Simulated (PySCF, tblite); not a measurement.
# CH₄N−: changes of charge

Wanted: changes of charge for CH₄N− (`[CH2-]N`).

Programs: tblite 0.8.0 and PySCF 2.14.0, with routines of our own; each step states its level. All values are computed. Atoms count from 0.

### 1 The starting structure

6 atoms, charge -1, multiplicity 1; geometry from: start built from the parent or by distance geometry.

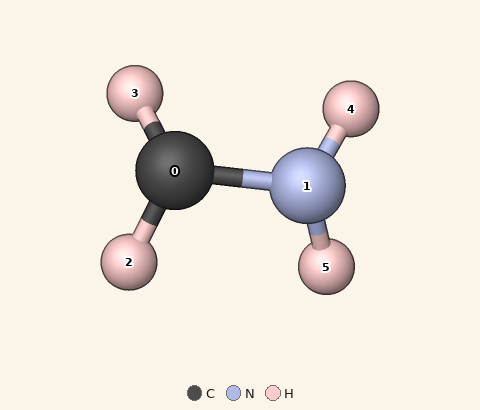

The starting geometry (carbon dark grey, nitrogen light blue, hydrogen pink).

### 2 Relaxing the molecule with GFN2-xTB

The job: settings as JSON, then the geometry in Å.

```
{"job": {"kind": "relax", "xc": "GFN2-xTB", "basis": "xTB"}, "charge": -1, "multiplicity": 1}
C     -0.694500     0.085400     0.343500
N      0.712100    -0.055000     0.302000
H     -1.136400    -0.865600    -0.030900
H     -1.057000     0.930800    -0.320700
H      1.201200     0.779500    -0.028800
H      0.980700    -0.871100    -0.308200
```

The run is started by

```
$ OMP_NUM_THREADS=1 python redox_run.py task.json out
```

One launch serves the whole session: the jobs run in the order shown.

Log:

```text
step      E/eV     max force
  0    -194.01359    3.384
  1    -194.21826    1.392
  2    -194.28072    0.581
  3    -194.30482    0.341
  4    -194.31320    0.300
  5    -194.32198    0.223
  6    -194.32519    0.189
  7    -194.32807    0.195
  8    -194.33265    0.271
  9    -194.34063    0.423
 10    -194.34975    0.457
 11    -194.35597    0.354
 12    -194.36403    0.309
 13    -194.37433    0.390
 14    -194.38710    0.501
 15    -194.40157    0.552
 16    -194.41786    0.477
 17    -194.43493    0.337
 18    -194.44341    0.319
 19    -194.44284    0.379
 20    -194.44905    0.113
 21    -194.44980    0.082
 22    -194.45049    0.037
 23    -194.45058    0.029
 24    -194.45063    0.012
 25    -194.45064    0.006
```

The steps of the relaxation:

| step | energy from step 0 (eV) | largest force (eV/Å) |
| --- | --- | --- |
| 0 | 0.0000 | 3.3836 |
| 1 | -0.2047 | 1.3923 |
| 2 | -0.2671 | 0.5814 |
| 3 | -0.2912 | 0.3410 |
| 4 | -0.2996 | 0.3001 |
| 5 | -0.3084 | 0.2232 |
| 6 | -0.3116 | 0.1889 |
| 7 | -0.3145 | 0.1952 |
| 8 | -0.3191 | 0.2712 |
| 9 | -0.3270 | 0.4232 |
| 10 | -0.3362 | 0.4567 |
| 11 | -0.3424 | 0.3540 |
| 12 | -0.3504 | 0.3087 |
| 13 | -0.3607 | 0.3900 |
| 14 | -0.3735 | 0.5014 |
| 15 | -0.3880 | 0.5522 |
| 16 | -0.4043 | 0.4771 |
| 17 | -0.4213 | 0.3366 |
| 18 | -0.4298 | 0.3195 |
| 19 | -0.4292 | 0.3793 |
| 20 | -0.4355 | 0.1133 |
| 21 | -0.4362 | 0.0822 |
| 22 | -0.4369 | 0.0373 |
| 23 | -0.4370 | 0.0294 |
| 24 | -0.4370 | 0.0118 |
| 25 | -0.4370 | 0.0060 |

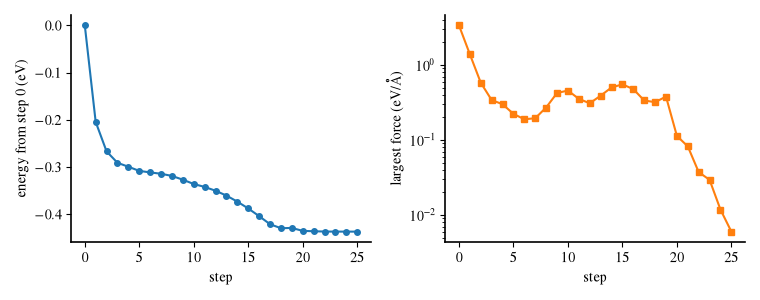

Energy and largest force along the relaxation.

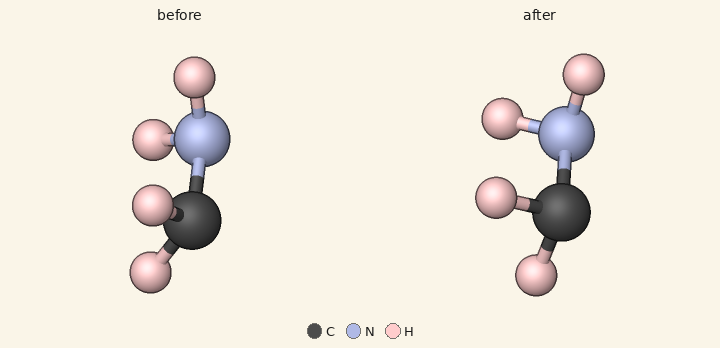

Before and after, at one scale.

Close pairs (by a distance rule), those that changed most:

| bond | before (Å) | after (Å) | change (Å) |
| --- | --- | --- | --- |
| C0–N1 | 1.414 | 1.505 | +0.091 |
| C0–H3 | 1.135 | 1.166 | +0.031 |
| C0–H2 | 1.113 | 1.142 | +0.029 |
| N1–H5 | 1.054 | 1.040 | -0.014 |
| N1–H4 | 1.022 | 1.024 | +0.001 |

The end geometry stands in the next job.

### 3 Vibrational analysis with GFN2-xTB

The job: settings as JSON, then the geometry in Å.

```
{"job": {"kind": "ir", "xc": "GFN2-xTB", "basis": "xTB"}, "charge": -1, "multiplicity": 1}
C     -0.724590     0.189553     0.366176
N      0.733322    -0.173778     0.283591
H     -1.257493    -0.814089     0.252598
H     -1.005946     0.716101    -0.634888
H      1.253695     0.707415     0.303571
H      1.007256    -0.621222    -0.614197
```

Log:

```text
mode    cm-1     km/mol
  1     398.4     16.25
  2     811.6     59.63
  3     956.7     16.74
  4    1016.3      4.57
  5    1249.4     53.50
  6    1287.9     22.93
  7    1530.2    153.72
  8    1622.1      6.30
  9    2143.9    973.24
 10    2418.0    576.81
 11    2911.7    376.48
 12    3256.4    142.30
ZPE 117.249  H(298)-E 128.471  G(298)-E 57.718 kJ/mol  S 237.31 J/(mol K)
```

Which atoms move in the most intense modes:

| cm⁻¹ | km/mol | atoms |
| --- | --- | --- |
| 812 | 59.6 | N1 40 %, C0 35 %, H5 16 % |
| 1249 | 53.5 | H3 59 %, C0 14 %, N1 11 % |
| 1288 | 22.9 | H2 45 %, H4 17 %, C0 16 %, H5 11 % |
| 1530 | 153.7 | H3 45 %, H2 42 % |
| 2144 | 973.2 | H3 89 % |
| 2418 | 576.8 | H2 90 % |
| 2912 | 376.5 | H5 93 % |
| 3256 | 142.3 | H4 94 % |

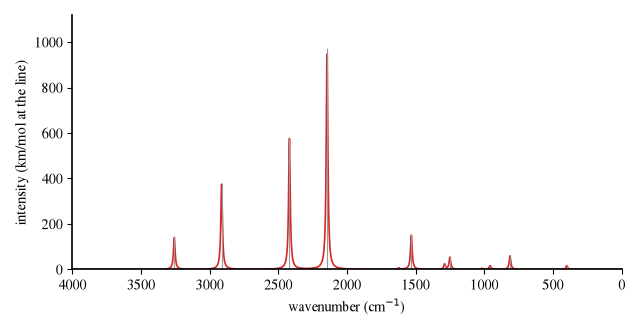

The infrared spectrum from these modes, unscaled. Lines are broadened to a width of 14 cm⁻¹ (Lorentzian).

### 4 Geometry optimisation at PBE0-D3(BJ)/ma-def2-SVP

Settings changed since step 3:

```diff
@@ -1,2 +1,2 @@
-{"job": {"kind": "ir", "xc": "GFN2-xTB", "basis": "xTB"}, "charge": -1, "multiplicity": 1}
+{"job": {"xc": "PBE0", "basis": "ma-def2-SVP", "d3": "d3bj", "grid": 1, "kind": "geom"}, "charge": -1, "multiplicity": 1}
 C     -0.724590     0.189553     0.366176
```

Log:

```text
step   0  E = -94.98963384  max force = 0.024684
step   1  E = -94.99275336  max force = 0.019960
step   2  E = -94.99406766  max force = 0.004475
step   3  E = -94.99430391  max force = 0.003432
step   4  E = -94.99442374  max force = 0.000753
step   5  E = -94.99443340  max force = 0.000491
step   6  E = -94.99443540  max force = 0.000263
optimisation converged
```

It took 6.2 s on 1 thread of Arm Neoverse N1, shared host; peak memory 0.28 GiB.

The steps of the relaxation:

| step | energy from step 0 (eV) | largest force component (eV/Å) |
| --- | --- | --- |
| 0 | 0.0000 | 1.2693 |
| 1 | -0.0849 | 1.0264 |
| 2 | -0.1207 | 0.2301 |
| 3 | -0.1271 | 0.1765 |
| 4 | -0.1303 | 0.0387 |
| 5 | -0.1306 | 0.0252 |
| 6 | -0.1307 | 0.0135 |

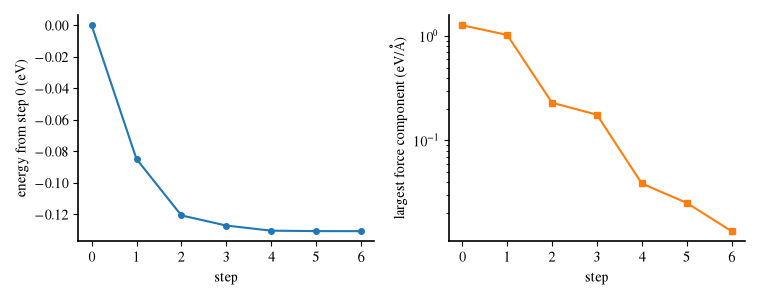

Energy and largest force along the relaxation.

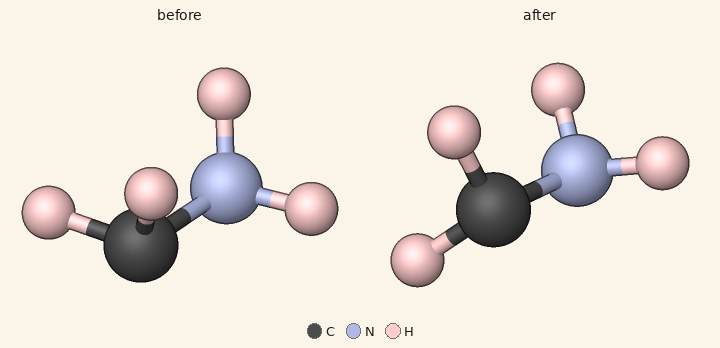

Before and after, at one scale.

Close pairs (by a distance rule), those that changed most:

| bond | before (Å) | after (Å) | change (Å) |
| --- | --- | --- | --- |
| C0–H3 | 1.166 | 1.119 | -0.046 |
| C0–H2 | 1.142 | 1.113 | -0.029 |
| C0–N1 | 1.505 | 1.477 | -0.027 |
| N1–H5 | 1.040 | 1.027 | -0.013 |
| N1–H4 | 1.024 | 1.015 | -0.008 |

The next job starts from the end point, and lists it.

| at the end point | value |
| --- | --- |
| point group (found at 0.08 Å tolerance) | C1 |
| rotational constants (GHz, main isotopes) | 134.8, 23.734, 23.513 |

### 5 Harmonic vibrations (CH4N−): PBE0-D3(BJ)/ma-def2-SVP

The job: settings as JSON, then the geometry in Å.

```
{"job": {"xc": "PBE0", "basis": "ma-def2-SVP", "d3": "d3bj", "grid": 2, "kind": "hessian"}, "charge": -1, "multiplicity": 1}
C     -0.699824     0.315368     0.110951
N      0.730073    -0.032438     0.240893
H     -1.292788    -0.273996     0.845014
H     -1.105443     0.087685    -0.907190
H      1.321236     0.747514    -0.029049
H      1.052204    -0.840020    -0.305426
```

Log:

```text
coarse grid: 4632 points
cycle   1  E = -94.8769866384  dE =  2.035e-02  |g| = 5.549e-01  |ddm| = 2.255e+00
cycle   2  E = -94.6204717431  dE =  2.565e-01  |g| = 1.064e+00  |ddm| = 3.521e+00
cycle   3  E = -94.9843817486  dE = -3.639e-01  |g| = 3.906e-02  |ddm| = 2.632e+00
cycle   4  E = -94.9847430699  dE = -3.613e-04  |g| = 2.236e-02  |ddm| = 1.311e-01
cycle   5  E = -94.9848451100  dE = -1.020e-04  |g| = 9.116e-03  |ddm| = 3.880e-02
cycle   6  E = -94.9848635361  dE = -1.843e-05  |g| = 1.624e-03  |ddm| = 1.359e-02
cycle   7  E = -94.9848644896  dE = -9.535e-07  |g| = 2.321e-04  |ddm| = 6.743e-03
final grid: 43688 points
cycle   8  E = -94.9944436925  dE = -4.014e-06  |g| = 6.413e-03  |ddm| = 2.248e-02
cycle   9  E = -94.9944245540  dE =  1.914e-05  |g| = 1.056e-02  |ddm| = 2.187e-02
cycle  10  E = -94.9944549360  dE = -3.038e-05  |g| = 1.880e-04  |ddm| = 1.404e-02
cycle  11  E = -94.9944549413  dE = -5.278e-09  |g| = 1.178e-04  |ddm| = 3.930e-04
cycle  12  E = -94.9944549447  dE = -3.378e-09  |g| = 2.816e-05  |ddm| = 1.721e-04
cycle  13  E = -94.9944549449  dE = -2.370e-10  |g| = 2.553e-06  |ddm| = 6.754e-05
cycle  14  E = -94.9944549449  dE = -7.191e-12  |g| = 7.315e-07  |ddm| = 1.673e-05
converged SCF energy = -94.9944549449

mode    cm-1
  1     442.2
  2     696.8
  3     814.9
  4    1014.1
  5    1141.8
  6    1179.0
  7    1449.6
  8    1605.0
  9    2870.1
 10    2970.2
 11    3348.4
 12    3567.0
ZPE 126.200  H(298)-E 137.540  G(298)-E 66.820 kJ/mol  S 237.19 J/(mol K)
```

Wall time 18 s (1 thread of Arm Neoverse N1, shared host); peak memory 0.68 GiB.

Zero-point energy 126.20 kJ/mol (xTB gave 117.25).

### 6 Single point (CH₄N−): PBE0-D3(BJ)/ma-def2-TZVP

Geometry: PBE0-D3(BJ)/ma-def2-SVP.

The job: settings as JSON, then the geometry in Å.

```
{"job": {"kind": "sp", "xc": "PBE0", "basis": "ma-def2-TZVP", "d3": "d3bj", "grid": 2}, "charge": -1, "multiplicity": 1}
C     -0.699824     0.315368     0.110951
N      0.730073    -0.032438     0.240893
H     -1.292788    -0.273996     0.845014
H     -1.105443     0.087685    -0.907190
H      1.321236     0.747514    -0.029049
H      1.052204    -0.840020    -0.305426
```

Log:

```text
coarse grid: 4632 points
cycle   1  E = -94.9844223211  dE =  3.596e-02  |g| = 5.918e-01  |ddm| = 1.600e+00
cycle   2  E = -94.1521777262  dE =  8.322e-01  |g| = 1.416e+00  |ddm| = 1.185e+02
cycle   3  E = -95.0853128264  dE = -9.331e-01  |g| = 2.323e-01  |ddm| = 1.184e+02
cycle   4  E = -95.1007478687  dE = -1.544e-02  |g| = 1.173e-01  |ddm| = 4.713e-01
cycle   5  E = -95.1040732841  dE = -3.325e-03  |g| = 2.055e-02  |ddm| = 2.330e-01
cycle   6  E = -95.1041695183  dE = -9.623e-05  |g| = 8.225e-03  |ddm| = 7.623e-02
cycle   7  E = -95.1041887487  dE = -1.923e-05  |g| = 2.753e-03  |ddm| = 1.354e-02
cycle   8  E = -95.1041908953  dE = -2.147e-06  |g| = 1.057e-03  |ddm| = 5.879e-03
final grid: 43688 points
cycle   9  E = -95.0982552558  dE = -2.012e-05  |g| = 5.184e-03  |ddm| = 3.318e-02
cycle  10  E = -95.0982430490  dE =  1.221e-05  |g| = 8.603e-03  |ddm| = 2.440e-02
cycle  11  E = -95.0982614991  dE = -1.845e-05  |g| = 5.488e-04  |ddm| = 1.425e-02
cycle  12  E = -95.0982615589  dE = -5.976e-08  |g| = 3.421e-04  |ddm| = 1.778e-03
cycle  13  E = -95.0982615870  dE = -2.814e-08  |g| = 3.757e-05  |ddm| = 4.037e-04
cycle  14  E = -95.0982615875  dE = -5.062e-10  |g| = 1.260e-05  |ddm| = 1.576e-04
converged SCF energy = -95.0982615875
```

It took 1.6 s on 1 thread of Arm Neoverse N1, shared host; peak memory 0.37 GiB.

### 7 Single point (CH₄N radical): PBE0-D3(BJ)/ma-def2-TZVP

Geometry: PBE0-D3(BJ)/ma-def2-SVP, that of another charge or spin state.

The job: settings as JSON, then the geometry in Å.

```
{"job": {"kind": "sp", "xc": "PBE0", "basis": "ma-def2-TZVP", "d3": "d3bj", "grid": 2}, "charge": 0, "multiplicity": 2}
C     -0.699824     0.315368     0.110951
N      0.730073    -0.032438     0.240893
H     -1.292788    -0.273996     0.845014
H     -1.105443     0.087685    -0.907190
H      1.321236     0.747514    -0.029049
H      1.052204    -0.840020    -0.305426
```

Log:

```text
final grid: 43688 points
cycle   1  E = -95.0355199605  dE = -7.945e-03  |g| = 3.426e-01  |ddm| = 7.102e-01
cycle   2  E = -95.0262450439  dE =  9.275e-03  |g| = 3.543e-01  |ddm| = 4.950e-01
cycle   3  E = -95.0951853655  dE = -6.894e-02  |g| = 1.188e-02  |ddm| = 2.928e-01
cycle   4  E = -95.0952581207  dE = -7.276e-05  |g| = 9.629e-03  |ddm| = 1.744e-02
cycle   5  E = -95.0952980920  dE = -3.997e-05  |g| = 2.187e-03  |ddm| = 7.347e-03
cycle   6  E = -95.0953018778  dE = -3.786e-06  |g| = 5.543e-04  |ddm| = 2.535e-03
cycle   7  E = -95.0953022998  dE = -4.219e-07  |g| = 1.555e-04  |ddm| = 1.025e-03
cycle   8  E = -95.0953023338  dE = -3.408e-08  |g| = 4.191e-05  |ddm| = 3.129e-04
cycle   9  E = -95.0953023356  dE = -1.718e-09  |g| = 1.079e-05  |ddm| = 8.000e-05
converged SCF energy = -95.0953023356
```

Wall time 2.8 s (1 thread of Arm Neoverse N1, shared host); peak memory 0.37 GiB.

### 8 Optimising the geometry at PBE0-D3(BJ)/ma-def2-SVP

This step treats CH4N radical, labelled `[CH2]N` (the label fixes atoms and charge, not where charge and spin sit).

The job: settings as JSON, then the geometry in Å.

```
{"job": {"xc": "PBE0", "basis": "ma-def2-SVP", "d3": "d3bj", "grid": 1, "kind": "geom"}, "charge": 0, "multiplicity": 2}
C     -0.668460    -0.039343    -0.102475
N      0.698638     0.086305     0.136737
H     -1.211329    -0.673589     0.572275
H     -1.160734     0.826996    -0.501581
H      1.199139     0.586563    -0.584998
H      1.154450    -0.778838     0.392087
```

Log:

```text
step   0  E = -95.02471284  max force = 0.016740
step   1  E = -95.02551013  max force = 0.002059
step   2  E = -95.02552635  max force = 0.000399
step   3  E = -95.02552845  max force = 0.000124
optimisation converged
```

Wall time 5 s (1 thread of Arm Neoverse N1, shared host); peak memory 0.37 GiB.

The steps of the relaxation:

| step | energy from step 0 (eV) | largest force component (eV/Å) |
| --- | --- | --- |
| 0 | 0.0000 | 0.8608 |
| 1 | -0.0217 | 0.1059 |
| 2 | -0.0221 | 0.0205 |
| 3 | -0.0222 | 0.0064 |

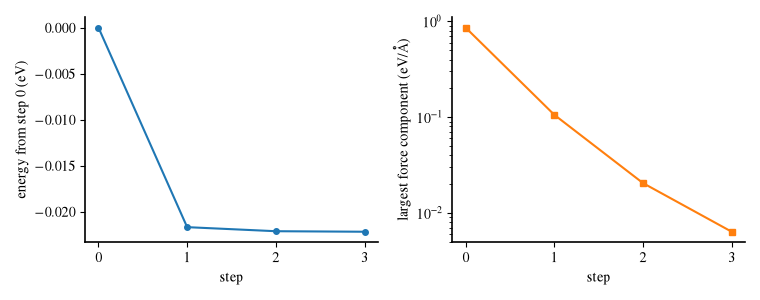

Energy and largest force along the relaxation.

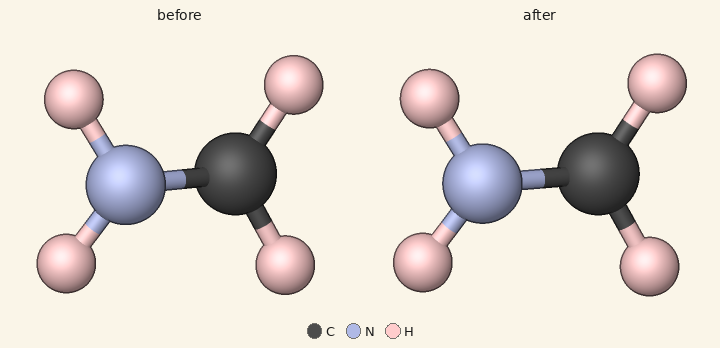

Before and after, at one scale.

Close pairs (by a distance rule), those that changed most:

| bond | before (Å) | after (Å) | change (Å) |
| --- | --- | --- | --- |
| C0–H3 | 1.073 | 1.092 | +0.018 |
| C0–H2 | 1.073 | 1.092 | +0.018 |
| C0–N1 | 1.394 | 1.385 | -0.009 |
| N1–H5 | 1.011 | 1.013 | +0.003 |
| N1–H4 | 1.011 | 1.013 | +0.003 |

The end geometry stands in the next job.

| at the end point | value |
| --- | --- |
| point group (found at 0.08 Å tolerance) | Cs |
| rotational constants (GHz, main isotopes) | 146.5, 27.656, 23.819 |
| dipole moment (D) | 1.21 |
| ⟨S²⟩ | 0.754 |

### 9 Harmonic vibrations (CH4N radical, [CH2]N): PBE0-D3(BJ)/ma-def2-SVP

The job: settings as JSON, then the geometry in Å.

```
{"job": {"xc": "PBE0", "basis": "ma-def2-SVP", "d3": "d3bj", "grid": 2, "kind": "hessian"}, "charge": 0, "multiplicity": 2}
C     -0.675075    -0.013495    -0.060089
N      0.701493     0.050854     0.078538
H     -1.215742    -0.651432     0.641410
H     -1.176360     0.873005    -0.452820
H      1.206739     0.555756    -0.640177
H      1.171811    -0.808023     0.339164
```

Log:

```text
coarse grid: 4632 points
cycle   1  E = -95.0005221822  dE =  2.872e-02  |g| = 1.616e-01  |ddm| = 1.632e+00
cycle   2  E = -95.0029805882  dE = -2.458e-03  |g| = 1.640e-01  |ddm| = 3.984e-01
cycle   3  E = -95.0165410078  dE = -1.356e-02  |g| = 2.204e-02  |ddm| = 1.865e-01
cycle   4  E = -95.0167735206  dE = -2.325e-04  |g| = 1.212e-02  |ddm| = 3.370e-02
cycle   5  E = -95.0168573679  dE = -8.385e-05  |g| = 5.225e-03  |ddm| = 1.389e-02
cycle   6  E = -95.0168759564  dE = -1.859e-05  |g| = 9.316e-04  |ddm| = 1.001e-02
cycle   7  E = -95.0168776148  dE = -1.658e-06  |g| = 2.745e-04  |ddm| = 2.887e-03
final grid: 43688 points
cycle   8  E = -95.0255268493  dE = -8.852e-06  |g| = 3.823e-03  |ddm| = 9.099e-03
cycle   9  E = -95.0255225040  dE =  4.345e-06  |g| = 5.035e-03  |ddm| = 7.777e-03
cycle  10  E = -95.0255338247  dE = -1.132e-05  |g| = 3.760e-04  |ddm| = 4.169e-03
cycle  11  E = -95.0255338967  dE = -7.193e-08  |g| = 8.343e-05  |ddm| = 3.762e-04
cycle  12  E = -95.0255339014  dE = -4.760e-09  |g| = 1.855e-05  |ddm| = 1.334e-04
cycle  13  E = -95.0255339020  dE = -5.556e-10  |g| = 5.272e-06  |ddm| = 5.757e-05
cycle  14  E = -95.0255339020  dE = -5.176e-11  |g| = 7.216e-07  |ddm| = 1.950e-05
converged SCF energy = -95.0255339020

mode    cm-1
  1     441.2
  2     586.4
  3     628.4
  4     926.1
  5    1266.1
  6    1300.9
  7    1462.3
  8    1631.7
  9    3175.9
 10    3301.8
 11    3603.2
 12    3714.2
ZPE 131.817  H(298)-E 143.480  G(298)-E 70.886 kJ/mol  S 243.48 J/(mol K)
```

Wall time 35 s (1 thread of Arm Neoverse N1, shared host); peak memory 0.77 GiB.

Zero-point energy 131.82 kJ/mol (xTB gave 127.17).

### 10 Single point (CH₄N−): PBE0-D3(BJ)/ma-def2-TZVP

Geometry: PBE0-D3(BJ)/ma-def2-SVP, that of another charge or spin state.

The job: settings as JSON, then the geometry in Å.

```
{"job": {"kind": "sp", "xc": "PBE0", "basis": "ma-def2-TZVP", "d3": "d3bj", "grid": 2}, "charge": -1, "multiplicity": 1}
C     -0.675075    -0.013495    -0.060089
N      0.701493     0.050854     0.078538
H     -1.215742    -0.651432     0.641410
H     -1.176360     0.873005    -0.452820
H      1.206739     0.555756    -0.640177
H      1.171811    -0.808023     0.339164
```

Log:

```text
coarse grid: 4632 points
cycle   1  E = -94.9252812236  dE =  2.267e-01  |g| = 6.657e-01  |ddm| = 1.759e+00
cycle   2  E = -94.2777645402  dE =  6.475e-01  |g| = 1.499e+00  |ddm| = 1.558e+02
cycle   3  E = -95.0757756329  dE = -7.980e-01  |g| = 1.035e-01  |ddm| = 1.548e+02
cycle   4  E = -95.0803089684  dE = -4.533e-03  |g| = 1.241e-01  |ddm| = 9.091e+00
cycle   5  E = -95.0848161352  dE = -4.507e-03  |g| = 5.678e-02  |ddm| = 1.190e+00
cycle   6  E = -95.0854383524  dE = -6.222e-04  |g| = 4.670e-02  |ddm| = 3.310e+00
cycle   7  E = -95.0863044494  dE = -8.661e-04  |g| = 3.120e-02  |ddm| = 4.705e+00
cycle   8  E = -95.0870193377  dE = -7.149e-04  |g| = 1.155e-02  |ddm| = 7.313e+00
cycle   9  E = -95.0871343953  dE = -1.151e-04  |g| = 3.172e-03  |ddm| = 2.952e+00
cycle  10  E = -95.0871385848  dE = -4.189e-06  |g| = 6.232e-04  |ddm| = 3.455e-01
final grid: 43688 points
cycle  11  E = -95.0798509374  dE = -7.331e-05  |g| = 5.135e-03  |ddm| = 3.345e+00
cycle  12  E = -95.0798016929  dE =  4.924e-05  |g| = 1.300e-02  |ddm| = 4.470e-01
cycle  13  E = -95.0798620101  dE = -6.032e-05  |g| = 2.849e-03  |ddm| = 1.090e+00
cycle  14  E = -95.0798642680  dE = -2.258e-06  |g| = 1.039e-03  |ddm| = 5.496e-02
cycle  15  E = -95.0798647535  dE = -4.855e-07  |g| = 9.893e-04  |ddm| = 2.443e-01
cycle  16  E = -95.0798652409  dE = -4.874e-07  |g| = 3.948e-04  |ddm| = 1.004e-01
cycle  17  E = -95.0798653737  dE = -1.328e-07  |g| = 1.008e-04  |ddm| = 7.359e-02
cycle  18  E = -95.0798653932  dE = -1.958e-08  |g| = 4.155e-05  |ddm| = 3.283e-02
cycle  19  E = -95.0798653955  dE = -2.249e-09  |g| = 1.162e-05  |ddm| = 7.782e-03
converged SCF energy = -95.0798653955
```

Wall time 2 s (1 thread of Arm Neoverse N1, shared host); peak memory 0.37 GiB.

(Continued in part 2 of 3.)
